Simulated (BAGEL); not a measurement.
# TiNH2Cl3 (SMILES [NH2][Ti]([Cl])([Cl])[Cl]) at PBE0/def2-SVP (density fitting with qzvpp-jkfit)

What is the energy change on altering one bond length of TiNH2Cl3 at PBE0/def2-SVP (density fitting with qzvpp-jkfit)? 

Program for the calculation: BAGEL 1.2.2.

## (1) The molecule

TiNH2Cl3: 7 atoms, total charge 0, spin state singlet. As SMILES, `[NH2][Ti]([Cl])([Cl])[Cl]`. Geometry: relaxed at PBE0-D4/def2-TZVP.

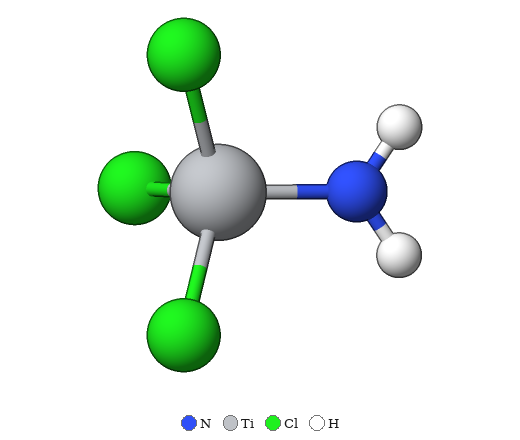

The structure, seen from a chosen angle (nitrogen blue, titanium light grey, chlorine green, hydrogen white).

## (2) The energy at PBE0/def2-SVP (density fitting with qzvpp-jkfit)

The input, input.json:

```json
{ "bagel" : [

{
  "title" : "molecule",
  "basis" : "svp",
  "df_basis" : "qzvpp-jkfit",
  "angstrom" : true,
  "geometry" : [
    { "atom" : "N", "xyz" : [   -0.676400,    0.479600,    0.813100 ] },
    { "atom" : "Ti", "xyz" : [    0.416000,   -0.273300,   -0.459100 ] },
    { "atom" : "Cl", "xyz" : [    1.922500,   -1.442100,    0.599700 ] },
    { "atom" : "Cl", "xyz" : [   -0.771400,   -1.594700,   -1.742800 ] },
    { "atom" : "Cl", "xyz" : [    1.232300,    1.358700,   -1.654500 ] },
    { "atom" : "H", "xyz" : [   -1.200200,    1.334700,    0.679200 ] },
    { "atom" : "H", "xyz" : [   -0.861700,    0.068900,    1.718900 ] }
  ]
},
{ "title" : "ks", "xc_func" : "pbe0", "charge" : 0 },
{ "title" : "print", "file" : "orbitals.molden", "orbitals" : true }

]}
```

Started as:

```console
$ BAGEL_NUM_THREADS=1 BAGEL input.json > input.out
```

The program printed:

```text
* using 1 threads per process

  ===============================================================
  ===============================================================

  *** Geometry ***

  { "atom" : "N", "xyz" : [     -1.278211,      0.906313,      1.536536 ] },
  { "atom" : "Ti", "xyz" : [      0.786126,     -0.516462,     -0.867573 ] },
  { "atom" : "Cl", "xyz" : [      3.632998,     -2.725174,      1.133269 ] },
  { "atom" : "Cl", "xyz" : [     -1.457735,     -3.013546,     -3.293415 ] },
  { "atom" : "Cl", "xyz" : [      2.328710,      2.567571,     -3.126552 ] },
  { "atom" : "H", "xyz" : [     -2.268049,      2.522217,      1.283502 ] },
  { "atom" : "H", "xyz" : [     -1.628377,      0.130202,      3.248250 ] },

  Number of auxiliary basis functions:      761

  Since a DF basis is specified, we compute 2- and 3-index integrals:
    o Being stored without compression. Storage requirement is 0.072 GB

  Number of basis functions:      109
  Number of electrons      :       82

    * METHOD: MOLECULE                             0.50

  *** Kohn-Sham DFT ***

    * Removing 13983 points whose weight is below 1.00e-10
    * Grid points: 90359

  === Nuclear Repulsion ===
   532.6293890790

       - DIIS with orbital gradients will be used.

  === KS iteration (pbe0 / svp) ===
      0      -2216.27055946          0.11801576           0.65
      1      -2155.85936490          0.14703015           0.54
      2      -2212.17492703          0.14509610           0.55
      3      -2248.90153912          0.09602485           0.54
      4      -2257.88632952          0.11270373           0.54
      5      -2283.86912220          0.02621104           0.56
      6      -2281.19694738          0.06879762           0.54
      7      -2284.81332383          0.01202585           0.56
      8      -2284.81896624          0.01274891           0.53
      9      -2284.88025075          0.00993337           0.53
     10      -2284.92846719          0.00536939           0.53
     11      -2284.93818018          0.00395479           0.54
     12      -2284.95829023          0.00055574           0.55
     13      -2284.95882177          0.00012749           0.55
     14      -2284.95882641          0.00010738           0.55
     15      -2284.95883977          0.00003883           0.55
     16      -2284.95884122          0.00001597           0.56
     17      -2284.95884118          0.00001570           0.58
     18      -2284.95884141          0.00000381           0.55
     19      -2284.95884143          0.00000160           0.55
     20      -2284.95884144          0.00000068           0.55
     21      -2284.95884144          0.00000044           0.55
     22      -2284.95884144          0.00000016           0.55
     23      -2284.95884144          0.00000013           0.55
     24      -2284.95884144          0.00000005           0.55
     25      -2284.95884144          0.00000004           0.55
     26      -2284.95884144          0.00000001           0.55
    * SCF iteration converged.

    * Permanent dipole moment:
           (    0.678381,    -0.556263,    -0.907527) a.u.

    * METHOD: KS                                  15.38

    * METHOD: PRINT                                0.01

  ===============================================================
```

Run time: 16 s. Hardware: 1 thread of Intel Xeon 6975P-C (Granite Rapids), shared host; peak memory 0.56 GiB.

## (3) The distorted shape at the same level

The input, input.json:

```json
{ "bagel" : [

{
  "title" : "molecule",
  "basis" : "svp",
  "df_basis" : "qzvpp-jkfit",
  "angstrom" : "true",
  "geometry" : [
    { "atom" : "N", "xyz" : [      -0.798855,       0.234781,       0.992424 ] },
    { "atom" : "Ti", "xyz" : [       0.293545,      -0.518119,      -0.279776 ] },
    { "atom" : "Cl", "xyz" : [       1.800045,      -1.686919,       0.779024 ] },
    { "atom" : "Cl", "xyz" : [      -0.893855,      -1.839519,      -1.563476 ] },
    { "atom" : "Cl", "xyz" : [       1.232300,       1.358700,      -1.654500 ] },
    { "atom" : "H", "xyz" : [      -1.322655,       1.089881,       0.858524 ] },
    { "atom" : "H", "xyz" : [      -0.984155,      -0.175919,       1.898224 ] }
  ]
},

{
  "title" : "ks",
  "xc_func" : "pbe0"
},

{
  "title" : "print",
  "file" : "orbitals.molden",
  "orbitals" : "true"
}

]}
```

Started as:

```console
$ BAGEL_NUM_THREADS=1 BAGEL input.json > input.out
```

The program printed:

```text
* using 1 threads per process

  ===============================================================
  ===============================================================

  *** Geometry ***

  { "atom" : "N", "xyz" : [     -1.509617,      0.443672,      1.875410 ] },
  { "atom" : "Ti", "xyz" : [      0.554720,     -0.979103,     -0.528700 ] },
  { "atom" : "Cl", "xyz" : [      3.401592,     -3.187815,      1.472142 ] },
  { "atom" : "Cl", "xyz" : [     -1.689141,     -3.476187,     -2.954541 ] },
  { "atom" : "Cl", "xyz" : [      2.328710,      2.567571,     -3.126552 ] },
  { "atom" : "H", "xyz" : [     -2.499456,      2.059577,      1.622375 ] },
  { "atom" : "H", "xyz" : [     -1.859783,     -0.332439,      3.587123 ] },

  Number of auxiliary basis functions:      761

  Since a DF basis is specified, we compute 2- and 3-index integrals:
    o Being stored without compression. Storage requirement is 0.072 GB

  Number of basis functions:      109
  Number of electrons      :       82

    * METHOD: MOLECULE                             0.50

  *** Kohn-Sham DFT ***

    * Removing 13646 points whose weight is below 1.00e-10
    * Grid points: 90696

  === Nuclear Repulsion ===
   512.9669313970

       - DIIS with orbital gradients will be used.

  === KS iteration (pbe0 / svp) ===
      0      -2197.68224671          0.13005622           0.65
      1      -2161.82032114          0.14033683           0.56
      2      -2214.02492384          0.10845960           0.57
      3      -2276.76580638          0.07546458           0.57
      4      -2283.02300327          0.04494494           0.57
      5      -2284.17128922          0.02239082           0.56
      6      -2284.55703729          0.01605836           0.56
      7      -2284.90219232          0.00476337           0.55
      8      -2284.91846809          0.00359918           0.55
      9      -2284.93710296          0.00089008           0.57
     10      -2284.93795101          0.00030282           0.55
     11      -2284.93806655          0.00021051           0.54
     12      -2284.93811099          0.00004006           0.57
     13      -2284.93811279          0.00001372           0.54
     14      -2284.93811300          0.00000572           0.54
     15      -2284.93811303          0.00000186           0.54
     16      -2284.93811303          0.00000080           0.56
     17      -2284.93811303          0.00000023           0.55
     18      -2284.93811303          0.00000018           0.56
     19      -2284.93811303          0.00000010           0.55
     20      -2284.93811303          0.00000004           0.56
     21      -2284.93811303          0.00000001           0.55
    * SCF iteration converged.

    * Permanent dipole moment:
           (    0.945927,    -0.024588,    -1.291964) a.u.

    * METHOD: KS                                  12.77

    * METHOD: PRINT                                0.01

  ===============================================================
```

Wall time 14 s (1 thread of Intel Xeon 6975P-C (Granite Rapids), shared host); peak memory 0.56 GiB.

## (4) Results

At PBE0/def2-SVP (density fitting with qzvpp-jkfit):

| quantity | value |
| --- | --- |
| first shape: total energy | -2284.95884 Eh |
| first shape: dipole moment | 3.21 D |
| first shape: HOMO energy | -8.36 eV |
| first shape: LUMO energy | -3.15 eV |
| first shape: HOMO–LUMO gap | 5.21 eV |
| distorted shape: total energy | -2284.93811 Eh |
| distorted shape: dipole moment | 4.07 D |
| distorted shape: HOMO energy | -8.34 eV |
| distorted shape: LUMO energy | -3.65 eV |
| distorted shape: HOMO–LUMO gap | 4.69 eV |
| energy change with the Ti2–Cl5 bond stretched from 2.181 to 2.509 Å | 0.564 eV |

With the Ti2–Cl5 bond stretched from 2.181 to 2.509 Å the energy rises by 0.56 eV (13.0 kcal/mol). The first shape isn't relaxed at this level, so the change isn't measured from a minimum.
